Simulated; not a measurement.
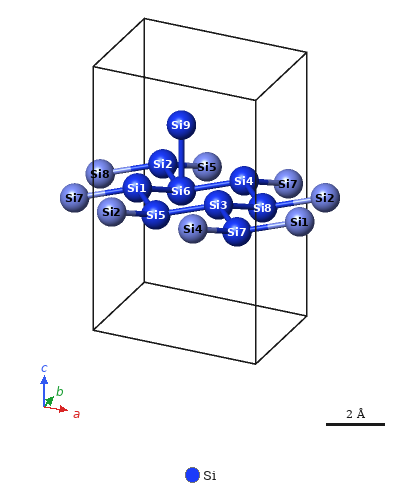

**Figure 1.** The starting structure (ball-and-stick view of the cell of the calculation, with the vacuum cut short, seen slightly off an axis; neighbours outside the cell are drawn fainter; atoms are numbered from 1 in the order of the input). An atom can appear more than once, as a periodic image. Near neighbours in the periodic cell (some may lie outside the picture): Si has 3 Si at 2.27 Å; Si has 4 Si at 2.27 to 2.33 Å; Si has 1 Si at 2.33 Å.

# Si: geometry relaxation (part 1 of 3)

System: Si (slab, 9 atoms in the cell).
Method: DFT PBE+D3(BJ), scalar-relativistic, plane waves, PAW, PAW set soft_1, spin-polarised.

The input holds or restrains some coordinates. Forces given for the steps count only the free coordinates. Figures and captions count atoms from 1; the log counts them from 0 in places.

### Input
```yaml
crystal:
  lattice:
    - [7.6950509539, 0.0, 0.0]
    - [-3.847525477, 6.6641096095, 0.0]
    - [0.0, 0.0, 15.9707979058]
  atoms:
    - { symbol: Si, position: [0.1666666667, 0.3333333333, 0.2799357886] }
    - { symbol: Si, position: [0.1666666667, 0.8333333333, 0.2799357886] }
    - { symbol: Si, position: [0.6666666667, 0.3333333333, 0.2799357886] }
    - { symbol: Si, position: [0.6666666667, 0.8333333333, 0.2799357886] }
    - { symbol: Si, position: [0.3333333333, 0.1666666667, 0.250457117] }
    - { symbol: Si, position: [0.3333333333, 0.6666666667, 0.250457117] }
    - { symbol: Si, position: [0.8333333333, 0.1666666667, 0.250457117] }
    - { symbol: Si, position: [0.8333333333, 0.6666666667, 0.250457117] }
    - { symbol: Si, position: [0.3333333333, 0.6666666667, 0.3960896228], spin: 2.0 }
basis:
  ecutwfc: 420
kpoints:
  mp_grid: { grid: [6, 6, 1] }
hamiltonian:
  xc: pbe
  pseudopotentials: { kind: paw, paw: { folder: soft_1 } }
  dispersion: d3bj
scf:
  occupations: { method: gaussian, width: 0.1 }
output:
  forces: true
  eigenvalues: true
  populations: true
  write_density: true
  write_potential: true
  elf: true
  volumetric_format: npy
magnetization:
  spin_polarized: true
relax:
  adjacent_minimum: "off"
  f_tol: 0.025
  max_steps: 16
  constraints: [{ sites: [0, 1, 2, 3, 4, 5, 6, 7] }, { sites: [8], fix: xy }]
efield:
  axis: 3
  dipole_correction: true
  ramp_width: 0.04
```

Hardware: 1 thread of Intel Xeon (Granite Rapids), 32 GiB of memory available, shared host.

Launch command:
```bash
dft run input.yaml --threads 1 --pin off --max-ram 3072MiB --backend cpu --events-out ev --progress --plain --runs-dir out
```

### What the program printed
```
Engine: dft, x86_64-unknown-linux-gnu
Pseudopotentials: kind: paw
Pseudopotential: Si, paw, valence charge 4, recommended cutoff 420 eV (normal), [file]
Functional definition: PBE
  parameter kappa = 0.804
  parameter beta = 0.06672455060314922
  exchange = pbe_x(kappa = kappa, mu = beta*pi^2/3)
  correlation = pbe_c(beta = beta)
Crystal: 9 atoms, lattice volume = 818.993 Å³
Basis set: ecut = 420 eV, 15995 PW (Γ), exchange–correlation on 108×108×216 points (8 copies of the dense FFT grid, shifted against one another)
Bands: 28, of which v1, the nominal top of the filled ones, is band 18 counted from 1 (17 counted from 0)
Symmetry: 6 space group operations
k-points: 7 of 36 (time reversal used)
Non-local potential: Si, projectors of the file, l = 0: 2, l = 1: 2, l = 2: 1
PAW form: soft (Blöchl's): semilocal exchange-correlation on the pseudo side does not see the compensation charge
PAW one-centre angular grid: Si, 110 points (default); XC on 64 Gauss nodes
Initial density: superposition of atomic densities (neutral atoms: chi_scale 0, normalization atom)
Starting moments: Σ|m| = 2 μB on 1 of 9 sites
Initial wavefunctions: pseudopotential atomic-orbital guess
Functional: x = pbe(κ = 0.804, μ = 0.2195149727645171), c = pbe(β = 0.06672455060314922)
SCF iter   1: F=—  HF=-5717.865985 eV  |F-HF|=—  |Δ(HF+E_count)|=         —  Δρ=1.18e-2 (↑1.18e-2 ↓1.15e-2)  dr2=4.65e0  dr2_m=2.17e-1  M=0.548 μB ∫|m|=0.774 μB  β_m=0.30  ethr=3.10e-3  p=-0.000 e·Å  D=-3.14e-8 V/Å  ΔV_dip=0.00 eV  dr2_dipole=1.46e-2  V_vac-E_F(+/−)=5.87/5.87 eV  ⟨swp⟩=14.7  Hψ=3305  notcnv=0
efield: sawtooth ramp at fractional position 0.8033 (placed from the atoms, in the widest stretch of the axis that holds none; the zero of the levels goes with the place), width 0.0400; the density the first Hamiltonian is built on has a dipole p = -0.000 e·Å; the dipole correction subtracts the counter field D = -3.14e-8 V/Å, which shifts the + side's vacuum level by +0.00 eV against the − side's; the planar-averaged density in the ramp window peaks in size at 5.9e-8 e/Å³
preconditioner: auto → Resta (q_TF=auto, 1.621 Å⁻¹)  ε∞=2.1  [insulator: Δε(μ)=0.101 eV  Ē_g=7.369 eV  σ=0.100 eV  W_gap=0.53  n_scr=50 (ndim 8)  ℏωp=7.8 eV  f_vac=0.603  D(μ)=3.81/eV (n_scr^D=4)  ε∞_Penn≈2.1  vacuum switching on, ρ_ref=3.9e-3 e/Å³]
spin=Collinear: Resta preconditioning applied to the charge; magnetization (m = ρ↑ − ρ↓) channel mixes plain (no charge-response kernel on spin).
SCF iter   2: F=—  HF=-5717.180854 eV  |F-HF|=—  |Δ(HF+E_count)|=   6.85e-1  Δρ=8.19e-3 (↑7.85e-3 ↓8.19e-3)  dr2=1.85e0  dr2_m=1.13e-1  M=0.559 μB ∫|m|=0.753 μB  β_m=0.30  ethr=3.10e-3  p=0.059 e·Å  D=1.30e-2 V/Å  ΔV_dip=-0.21 eV  dr2_dipole=4.48e-3  V_vac-E_F(+/−)=5.37/5.58 eV  ⟨swp⟩=3.8  Hψ=837  notcnv=0  defer=45  κ⁻¹=1.0e0(r=1)
SCF iter   3: F=—  HF=-5716.795032 eV  |F-HF|=—  |Δ(HF+E_count)|=   3.86e-1  Δρ=3.77e-3 (↑3.74e-3 ↓3.77e-3)  dr2=1.96e-1  dr2_m=6.30e-2  M=0.543 μB ∫|m|=0.693 μB  β_m=0.30  ethr=3.10e-3  p=-0.014 e·Å  D=-3.05e-3 V/Å  ΔV_dip=0.05 eV  dr2_dipole=4.71e-4  V_vac-E_F(+/−)=4.98/4.94 eV  ⟨swp⟩=3.8  Hψ=757  notcnv=0  defer=45  κ⁻¹=1.2e-1(r=2)
SCF iter   4: F=—  HF=-5716.830437 eV  |F-HF|=—  |Δ(HF+E_count)|=   3.54e-2  Δρ=2.58e-3 (↑2.37e-3 ↓2.58e-3)  dr2=3.73e-2  dr2_m=3.80e-2  M=0.476 μB ∫|m|=0.616 μB  β_m=0.30  ethr=5.44e-4  p=-0.015 e·Å  D=-3.41e-3 V/Å  ΔV_dip=0.05 eV  dr2_dipole=9.48e-4  V_vac-E_F(+/−)=4.86/4.80 eV  ⟨swp⟩=3.1  Hψ=748  notcnv=0  defer=45  κ⁻¹=2.7e-2(r=3)
SCF iter   5: F=—  HF=-5716.869818 eV  |F-HF|=—  |Δ(HF+E_count)|=   3.94e-2  Δρ=1.88e-3 (↑1.88e-3 ↓1.82e-3)  dr2=6.45e-3  dr2_m=2.44e-2  M=0.415 μB ∫|m|=0.535 μB  β_m=0.30  ethr=1.04e-4  p=-0.041 e·Å  D=-9.12e-3 V/Å  ΔV_dip=0.15 eV  dr2_dipole=1.93e-6  V_vac-E_F(+/−)=4.87/4.72 eV  ⟨swp⟩=2.1  Hψ=501  notcnv=0  defer=45  κ⁻¹=1.4e-3(r=4)
SCF iter   6: F=—  HF=-5716.896868 eV  |F-HF|=—  |Δ(HF+E_count)|=   2.71e-2  Δρ=1.44e-3 (↑1.44e-3 ↓1.43e-3)  dr2=7.89e-4  dr2_m=1.53e-2  M=0.372 μB ∫|m|=0.476 μB  β_m=0.30  ethr=1.79e-5  p=-0.045 e·Å  D=-9.97e-3 V/Å  ΔV_dip=0.16 eV  dr2_dipole=1.53e-5  V_vac-E_F(+/−)=4.85/4.69 eV  ⟨swp⟩=2.4  Hψ=576  notcnv=0  defer=45  κ⁻¹=7.5e-5(r=5)
SCF iter   7: F=—  HF=-5716.913658 eV  |F-HF|=—  |Δ(HF+E_count)|=   1.68e-2  Δρ=1.16e-3 (↑1.16e-3 ↓1.14e-3)  dr2=2.35e-4  dr2_m=9.89e-3  M=0.333 μB ∫|m|=0.423 μB  β_m=0.65  ethr=2.19e-6  p=-0.049 e·Å  D=-1.07e-2 V/Å  ΔV_dip=0.17 eV  dr2_dipole=1.02e-5  V_vac-E_F(+/−)=4.86/4.69 eV  ⟨swp⟩=2.1  Hψ=641  notcnv=0  defer=45
Mixer restart at iter 7: flushing history
spin-set hold released at iteration 7 (site moments contracting): the magnetisation degrees of freedom join the quasi-Newton model from the next iteration; the mixer history was flushed
SCF iter   8: F=—  HF=-5716.934893 eV  |F-HF|=—  |Δ(HF+E_count)|=   2.12e-2  Δρ=6.96e-4 (↑6.96e-4 ↓6.76e-4)  dr2=1.42e-4  dr2_m=3.51e-3  M=0.257 μB ∫|m|=0.322 μB  β_m=1.20  ethr=6.54e-7  p=-0.047 e·Å  D=-1.04e-2 V/Å  ΔV_dip=0.17 eV  dr2_dipole=1.29e-7  V_vac-E_F(+/−)=4.86/4.69 eV  ⟨swp⟩=3.3  Hψ=845  notcnv=0  defer=45  κ⁻¹=1.0e0(r=1)
density mixer auto → broyden: no gap read (density of states about μ 0.58 of a free-electron gas's, 50 screened modes)
SCF iter   9: F=—  HF=-5716.948723 eV  |F-HF|=—  |Δ(HF+E_count)|=   1.38e-2  Δρ=1.37e-4 (↑1.37e-4 ↓1.29e-4)  dr2=3.24e-5  dr2_m=1.28e-4  M=0.092 μB ∫|m|=0.116 μB  β_m=0.64  ethr=3.94e-7  p=-0.047 e·Å  D=-1.03e-2 V/Å  ΔV_dip=0.17 eV  dr2_dipole=7.80e-7  V_vac-E_F(+/−)=4.86/4.70 eV  ⟨swp⟩=4.5  Hψ=1101  notcnv=0  defer=45  κ⁻¹=2.0e-2(r=2)
SCF iter  10: F=—  HF=-5716.949195 eV  |F-HF|=—  |Δ(HF+E_count)|=   4.72e-4  Δρ=6.27e-5 (↑6.27e-5 ↓6.23e-5)  dr2=9.29e-6  dr2_m=2.79e-5  M=0.037 μB ∫|m|=0.052 μB  β_m=1.06  ethr=4.34e-8  p=-0.047 e·Å  D=-1.05e-2 V/Å  ΔV_dip=0.17 eV  dr2_dipole=4.39e-7  V_vac-E_F(+/−)=4.86/4.70 eV  ⟨swp⟩=29.5  Hψ=5928  notcnv=0  κ⁻¹=2.1e-3(r=3)
SCF iter  11: F=—  HF=-5716.949249 eV  |F-HF|=—  |Δ(HF+E_count)|=   5.38e-5  Δρ=2.02e-5 (↑1.78e-5 ↓2.02e-5)  dr2=2.68e-6  dr2_m=2.53e-6  M=0.008 μB ∫|m|=0.016 μB  β_m=0.73  ethr=2.58e-8  p=-0.048 e·Å  D=-1.07e-2 V/Å  ΔV_dip=0.17 eV  dr2_dipole=2.50e-7  V_vac-E_F(+/−)=4.86/4.69 eV  ⟨swp⟩=18.4  Hψ=4646  notcnv=0  κ⁻¹=9.2e-4(r=4)
SCF iter  12: F=—  HF=-5716.949252 eV  |F-HF|=—  |Δ(HF+E_count)|=   2.64e-6  Δρ=1.15e-5 (↑1.15e-5 ↓1.10e-5)  dr2=2.92e-7  dr2_m=9.10e-7  M=0.003 μB ∫|m|=0.009 μB  β_m=1.20  ethr=7.44e-9  p=-0.048 e·Å  D=-1.07e-2 V/Å  ΔV_dip=0.17 eV  dr2_dipole=5.69e-9  V_vac-E_F(+/−)=4.86/4.69 eV  ⟨swp⟩=15.6  Hψ=3752  notcnv=0  κ⁻¹=1.7e-4(r=5)
SCF iter  13: F=—  HF=-5716.949255 eV  |F-HF|=—  |Δ(HF+E_count)|=   3.49e-6  Δρ=2.96e-6 (↑2.96e-6 ↓2.82e-6)  dr2=7.33e-8  dr2_m=5.46e-8  M=-0.001 μB ∫|m|=0.001 μB  β_m=0.56  ethr=8.12e-10  p=-0.048 e·Å  D=-1.07e-2 V/Å  ΔV_dip=0.17 eV  dr2_dipole=9.04e-9  V_vac-E_F(+/−)=4.86/4.69 eV  ⟨swp⟩=15.4  Hψ=3765  notcnv=0  κ⁻¹=2.4e-5(r=6)
SCF iter  14: F=—  HF=-5716.949255 eV  |F-HF|=—  |Δ(HF+E_count)|=   3.69e-7  Δρ=1.21e-6 (↑1.05e-6 ↓1.21e-6)  dr2=1.43e-8  dr2_m=7.31e-9  M=-0.000 μB ∫|m|=0.001 μB  β_m=1.20  ethr=2.04e-10  p=-0.048 e·Å  D=-1.07e-2 V/Å  ΔV_dip=0.17 eV  dr2_dipole=1.35e-10  V_vac-E_F(+/−)=4.86/4.69 eV  ⟨swp⟩=11.1  Hψ=2867  notcnv=0  κ⁻¹=1.8e-6(r=7)
SCF iter  15: F=-5716.949254 eV  HF=-5716.949255 eV  |F-HF|=2.88e-8  |Δ(HF+E_count)|=   2.26e-7  Δρ=3.47e-7 (↑3.35e-7 ↓3.47e-7)  dr2=2.59e-9  dr2_m=4.33e-10  M=-0.000 μB ∫|m|=0.000 μB  ethr=3.96e-11  p=-0.048 e·Å  D=-1.07e-2 V/Å  ΔV_dip=0.17 eV  dr2_dipole=3.68e-11  V_vac-E_F(+/−)=4.86/4.69 eV  ⟨swp⟩=10.7  Hψ=2746  notcnv=0
WARN: the starting moments were not kept: the SCF closed with an absolute magnetisation of 3.5e-4 μB, where they sum to 2 μB in size (1 site). That is at most 0.1 of that sum. Measured as dr2_m measures the in/out step, that magnetisation stands 4.0e-9 eV from none, at or under the dr2_threshold of 1.6e-5 eV: it is no larger than a step whose dr2_m would equal this threshold. The system may hold no moment; this SCF shows only that its start led to no more than that. To try another start: raise the starting moments (crystal.atoms[].spin, magnetization.per_species, magnetization.initial_magnetization, or on a non-collinear deck that types none of these the spinor_matrix: blocks that start its atoms; where the total moment is fixed, keep their sum and leave initial_magnetization as it is; typed ones take the place of any that the run laid by itself, positive ones on a crystal's lanthanoids without a Hubbard term where scf.initial_density.shell_occupations: [] is typed) or, if the notice of its spin-set hold's release reads "site moments contracting" or "site moments show no strong build", lengthen the hold (scf.mixing.spin_hold: { on: { confirm: 4 } }). Each may lead to a state that holds a moment. A second SCF, from the converged charge density, with the starting moments and any scf.initial_density.shell_occupations laid on it anew, would have followed, and was not run: the deck does not ask for one (magnetization.retry_lost_moments is false, the default). To let it run, set magnetization.retry_lost_moments: true and run the deck again, where that key's refused combinations let it; where memory then withholds it, that run's warning says so.
SCF 1 converged in 15 iterations: F = -5716.949254 eV  dr2 = 2.59e-9
  greatest PAW one-centre occupation: 0.734 electrons in one spin orbital (limit 2), on the Si atom at site 8 (counted from 0), in its partial waves of l = 0
relax step   1: F+E_penalty+E_count = -5716.94925447 eV  Δ(F+E_penalty+E_count) = +0.000e0 eV  max|allowed force component| = 6.634e-1 eV/Å  Δτ_max = 0.0000 Å  (15 SCF iters, dr2 threshold 1.56e-5 eV, accepted)
Initial density: handed on by an earlier stage of this run
Starting moments: Σ|m| = 2 μB on 1 of 9 sites; this step starts from the density that it was given
Initial wavefunctions: those handed on with the density
iter 1 solved again at ethr=4.16e-5 eV; its pass at ethr=3.10e-3 eV (dr2=1.50e-2 eV) is discarded
```

The PBE+D3(BJ) relaxation behind this (9 atoms in its input) took 2.2 min of wall time on one thread of Intel Xeon 6975P-C (Granite Rapids). The machine was shared with other jobs. The program was a development build.
